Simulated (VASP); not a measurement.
**Workfunction calculation of Rh (part 1 of 2)**

Rh (slab, 4 atoms in the cell), computed with Kohn-Sham DFT of a periodic cell, PBE, VASP PAW PBE potentials, recommended (VASP 6.6.1).

The run did not end well.

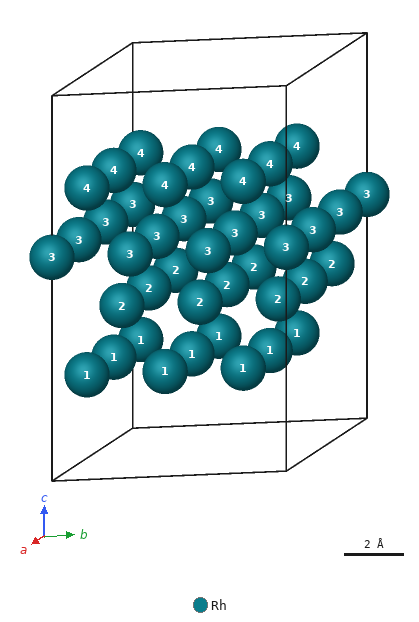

The structure (spheres-only view of the 3 × 3 repeat of the cell, with the vacuum cut short, seen slightly off an axis; atoms are numbered from 1 in the order of the input).

### INCAR
```
ALGO = Normal
DIPOL = 0.5 0.5 0.500
EDIFF = 1E-6
ENCUT = 520
GGA = PE
IDIPOL = 3
ISIF = 2
ISMEAR = 1
KPAR = 2
LASPH = True
LCHARG = True
LDIPOL = True
LELF = True
LREAL = False
LVACPOTAV = True
LVHAR = True
LWAVE = False
NELM = 100
PREC = Accurate
SIGMA = 0.1
```

### KPOINTS
```
k-points
0
Gamma
  14 14 1
```

### POSCAR
```
Rh
1.0
    2.7193470000      0.0000000000      0.0000000000
   -1.3596735000      2.3550235400      0.0000000000
    0.0000000000      0.0000000000     28.1262814600
Rh
4
Direct
    0.6666670000      0.3333330000      0.3829967600
    0.3333340000      0.6666660000      0.4609977200
    0.0000000000      1.0000000000      0.5390022800
    0.6666670000      0.3333330000      0.6170032400
```

Hardware: 2 threads of Intel Xeon (Granite Rapids), 120 GiB of memory available, shared host.

Command:
```bash
cat potpaw_PBE.64/Rh_pv/POTCAR > POTCAR
mpirun -np 2 vasp_std > vasp.out
```

### OSZICAR
```
N       E                     dE             d eps       ncg     rms          rms(c)
DAV:   1     0.564377154032E+03    0.56438E+03   -0.38465E+04  2264   0.155E+03
DAV:   2    -0.129937254709E+02   -0.57737E+03   -0.56515E+03  1920   0.446E+02
DAV:   3    -0.288966095107E+02   -0.15903E+02   -0.14844E+02  1904   0.766E+01
DAV:   4    -0.292527526200E+02   -0.35614E+00   -0.35379E+00  2036   0.107E+01
DAV:   5    -0.292635108179E+02   -0.10758E-01   -0.10727E-01  2140   0.160E+00    0.170E+01
DAV:   6    -0.275293972716E+02    0.17341E+01   -0.65041E+00  1788   0.185E+01    0.608E+00
DAV:   7    -0.289280549860E+02   -0.13987E+01   -0.78340E+00  1924   0.212E+01    0.141E+01
DAV:   8    -0.274226295454E+02    0.15054E+01   -0.55000E+00  1920   0.120E+01    0.222E+00
DAV:   9    -0.274153362062E+02    0.72933E-02   -0.72935E-02  1840   0.181E+00    0.112E+00
DAV:  10    -0.274074955735E+02    0.78406E-02   -0.19948E-02  1992   0.919E-01    0.209E-01
DAV:  11    -0.274072267356E+02    0.26884E-03   -0.13754E-03  1932   0.279E-01    0.207E-01
DAV:  12    -0.274065845073E+02    0.64223E-03   -0.81353E-04  1968   0.173E-01    0.639E-02
DAV:  13    -0.274064621100E+02    0.12240E-03   -0.28054E-04  1952   0.886E-02    0.230E-02
DAV:  14    -0.274065482802E+02   -0.86170E-04   -0.70818E-05  1888   0.337E-02    0.162E-02
DAV:  15    -0.274066601813E+02   -0.11190E-03   -0.15728E-05  1628   0.183E-02    0.581E-03
DAV:  16    -0.274067502552E+02   -0.90074E-04   -0.62453E-06  1408   0.101E-02    0.476E-03
DAV:  17    -0.274068187716E+02   -0.68516E-04   -0.46512E-06  1260   0.819E-03    0.256E-03
DAV:  18    -0.274068468568E+02   -0.28085E-04   -0.11907E-06  1092   0.483E-03    0.162E-03
DAV:  19    -0.274068652022E+02   -0.18345E-04   -0.94226E-07  1068   0.358E-03    0.738E-04
DAV:  20    -0.274068723855E+02   -0.71833E-05   -0.24670E-07  1004   0.106E-03    0.582E-04
DAV:  21    -0.274068771483E+02   -0.47628E-05   -0.32530E-07  1084   0.103E-03    0.978E-05
DAV:  22    -0.274068782066E+02   -0.10583E-05   -0.62228E-08  1000   0.452E-04    0.771E-05
DAV:  23    -0.274068785663E+02   -0.35969E-06   -0.26099E-08   980   0.282E-04
   1 F= -.27406879E+02 E0= -.27405703E+02  d E =-.352643E-02
```

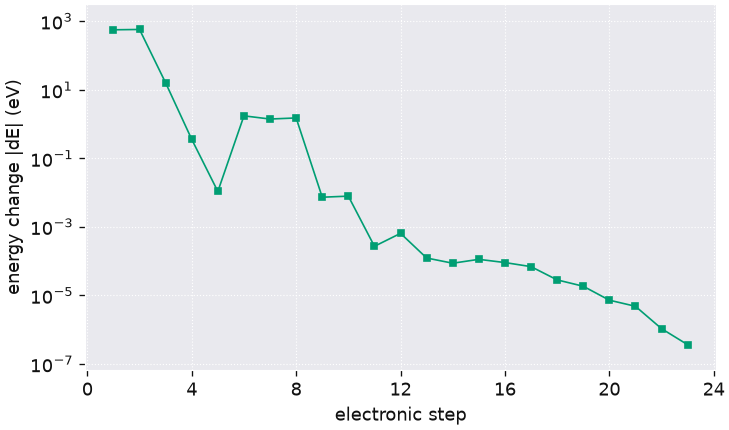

Convergence of the self-consistent field: energy change |dE| against the electronic step. It takes 23 electronic steps. The density is held fixed in the first few steps, and dE rises again when its update begins.

### Parts of OUTCAR
```
EDIFF = 1E-6
   ENCUT = 520
   GGA = PE
   ISIF = 2
   ISMEAR = 1
   LASPH = True
   LREAL = False
   NELM = 100
   PREC = Accurate

 ion  position               nearest neighbor table
   1  0.667  0.333  0.383-   2 2.70   2 2.70   2 2.70
   2  0.333  0.667  0.461-   1 2.70   1 2.70   1 2.70   3 2.70   3 2.70   3 2.70
   3  0.000  0.000  0.539-   4 2.70   4 2.70   4 2.70   2 2.70   2 2.70   2 2.70
   4  0.667  0.333  0.617-   3 2.70   3 2.70   3 2.70

  LATTYP: Found a hexagonal cell.
 ALAT       =     2.7193470000
 C/A-ratio  =    10.3430277416

  Lattice vectors:

 A1 = (   2.7193470000,   0.0000000000,   0.0000000000)
 A2 = (  -1.3596735000,   2.3550235400,   0.0000000000)
 A3 = (   0.0000000000,   0.0000000000,  28.1262814600)

Analysis of symmetry for initial positions (statically):
=====================================================================
 Subroutine PRICEL returns:
 Original cell was already a primitive cell.

 Routine SETGRP: Setting up the symmetry group for a
 hexagonal supercell.

 Subroutine GETGRP returns: Found 12 space group operations
 (whereof  6 operations were pure point group operations)
 out of a pool of 24 trial point group operations.

The static configuration has the point symmetry C_3v.
 The point group associated with its full space group is D_3d.

Analysis of symmetry for dynamics (positions and initial velocities):
=====================================================================
 Subroutine PRICEL returns:
 Original cell was already a primitive cell.

 Routine SETGRP: Setting up the symmetry group for a
 hexagonal supercell.

 Subroutine GETGRP returns: Found 12 space group operations
 (whereof  6 operations were pure point group operations)
 out of a pool of 24 trial point group operations.

The dynamic configuration has the point symmetry C_3v.
 The point group associated with its full space group is D_3d.

 Subroutine INISYM returns: Found 12 space group operations
 (whereof  6 operations are pure point group operations),
 and found     1 'primitive' translations

----------------------------------------------------------------------------------------

                                     Primitive cell

  volume of cell :     180.1243

  direct lattice vectors                    reciprocal lattice vectors
     2.719347000  0.000000000  0.000000000     0.367735342  0.212312103  0.000000000
    -1.359673500  2.355023540  0.000000000     0.000000000  0.424624206  0.000000000
     0.000000000  0.000000000 28.126281460     0.000000000  0.000000000  0.035553936

  length of vectors
     2.719347000  2.719346962 28.126281460     0.424624200  0.424624206  0.035553936

  position of ions in fractional coordinates (direct lattice)
     0.666667000  0.333333000  0.382996760
     0.333334000  0.666666000  0.460997720
     0.000000000  0.000000000  0.539002280
     0.666667000  0.333333000  0.617003240

  ion indices of the primitive-cell ions
   primitive index   ion index
                 1           1
                 2           2
                 3           3
                 4           4

----------------------------------------------------------------------------------------

 KPOINTS: k-points

Automatic generation of k-mesh.
 Grid dimensions read from file:
 generate k-points for:   14   14    1

 Generating k-lattice:

  Cartesian coordinates                     Fractional coordinates (reciprocal lattice)
     0.026266810  0.015165150  0.000000000     0.071428571  0.000000000  0.000000000
     0.000000000  0.030330300  0.000000000     0.000000000  0.071428571  0.000000000
     0.000000000  0.000000000  0.035553936     0.000000000  0.000000000  1.000000000

  Length of vectors
     0.030330300  0.030330300  0.035553936

  Shift w.r.t. Gamma in fractional coordinates (k-lattice)
     0.000000000  0.000000000  0.000000000

 Subroutine IBZKPT returns following result:
 ===========================================

 Found     24 irreducible k-points:

 Following reciprocal coordinates:
            Coordinates               Weight
  0.000000  0.000000  0.000000      1.000000
  0.071429  0.000000  0.000000      6.000000
  0.142857  0.000000  0.000000      6.000000
  0.214286  0.000000  0.000000      6.000000
  0.285714  0.000000  0.000000      6.000000
  0.357143  0.000000  0.000000      6.000000
  0.428571  0.000000  0.000000      6.000000
  0.500000  0.000000  0.000000      3.000000
  0.071429  0.071429  0.000000      6.000000
  0.142857  0.071429  0.000000     12.000000
  0.214286  0.071429  0.000000     12.000000
  0.285714  0.071429  0.000000     12.000000
  0.357143  0.071429  0.000000     12.000000
  0.428571  0.071429  0.000000     12.000000
  0.142857  0.142857  0.000000      6.000000
  0.214286  0.142857  0.000000     12.000000
  0.285714  0.142857  0.000000     12.000000
  0.357143  0.142857  0.000000     12.000000
  0.428571  0.142857  0.000000      6.000000
  0.214286  0.214286  0.000000      6.000000
  0.285714  0.214286  0.000000     12.000000
  0.357143  0.214286  0.000000     12.000000
  0.285714  0.285714  0.000000      6.000000
  0.357143  0.285714  0.000000      6.000000
   k-points           NKPTS =     24   k-points in BZ     NKDIM =     24   number of bands    NBANDS=     36
   number of dos      NEDOS =    301   number of ions     NIONS =      4
   total plane-waves  NPLWV =  84000
   dimension x,y,z NGX =    20 NGY =   20 NGZ =  210
   dimension x,y,z NGXF=    40 NGYF=   40 NGZF=  420
   ions per type =               4
   NGX,Y,Z   is equivalent  to a cutoff of  12.23, 12.23, 12.41 a.u.
   NGXF,Y,Z  is equivalent  to a cutoff of  24.45, 24.45, 24.82 a.u.
 SYSTEM =  unknown system
   PREC   = accura    normal or accurate (medium, high low for compatibility)
   ISTART =      0    job   : 0-new  1-cont  2-samecut
   ICHARG =      2    charge: 1-file 2-atom 10-const
   ISPIN  =      1    spin polarized calculation?
   LNONCOLLINEAR =      F non collinear calculations
   LSORBIT =      F    spin-orbit coupling
   LASPH  =      T    aspherical Exc in radial PAW
   ENCUT  =  520.0 eV  38.22 Ry    6.18 a.u.   5.06  5.06 52.30*2*pi/ulx,y,z
   NELM   =    100;   NELMIN=  2; NELMDL= -5     # of ELM steps
   EDIFF  = 0.1E-05   stopping-criterion for ELM
   LREAL  =      F    real-space projection
   EDIFFG = 0.1E-04   stopping-criterion for IOM
   NSW    =      0    number of steps for IOM
   IBRION =     -1    ionic relax: 0-MD 1-quasi-New 2-CG
   NFREE  =      0    steps in history (QN), initial steepest desc. (CG)
   ISIF   =      2    stress and relaxation
   ISYM   =      2    0-nonsym 1-usesym 2-fastsym
   POTIM  = 0.5000    time-step for ionic-motion
   TEBEG  =    0.0;   TEEND  =   0.0 temperature during run
   PSTRESS=    0.0 pullay stress
   NELECT =      60.0000    total number of electrons
   NUPDOWN=      -1.0000    fix difference up-down
   EMIN   =  10.00;   EMAX   =-10.00  energy-range for DOS
   EFERMI =   0.00;   METHOD = LEGACY
   ISMEAR =     1;   SIGMA  =   0.10  broadening in eV -4-tet -1-fermi 0-gaus
   EFERMI_NEDOS =   21; number of points for ismear=-14 and -15
   IALGO  =     38    algorithm
   IMIX   =      4    mixing-type and parameters
     AMIX     =   0.40;   BMIX     =  1.00
     AMIX_MAG =   1.60;   BMIX_MAG =  1.00
  volume/ion in A,a.u.               =      45.03       303.88
  Fermi-wavevector in a.u.,A,eV,Ry     =   1.134840  2.144536 17.522414  1.287861
  Thomas-Fermi vector in A             =   2.271544
   LORBIT       =      0    0 simple, 1 ext, 2 COOP (PROOUT), +10 PAW based schemes
   GGA     = PE    functional components
   LHFCALC =     F    Hartree Fock is set to
   AEXX    =    0.0000 exact exchange contribution
   IVDW    =     0    specifies the selected vdW correction
   LEPSILON=     F    determine dielectric tensor
   LRPA    =     F    only Hartree local field effects (RPA)
 non-spin polarized calculation
 Methfessel and Paxton  Order N= 1 SIGMA  =   0.10
  energy-cutoff  :      520.00
  volume of cell :      180.12
 maximum number of plane-waves:      4887
   NGX = 11   NGY = 11   NGZ =105

 number of electron      60.0000003 magnetization

 dipolmoment           0.000000      0.000000     -0.000001 electrons x Angstroem
```

Timing: the VASP run behind this lasted 71 s of wall time on 2 MPI ranks of Intel Xeon 6975P-C (Granite Rapids). The machine was shared with other jobs, which can slow a run.
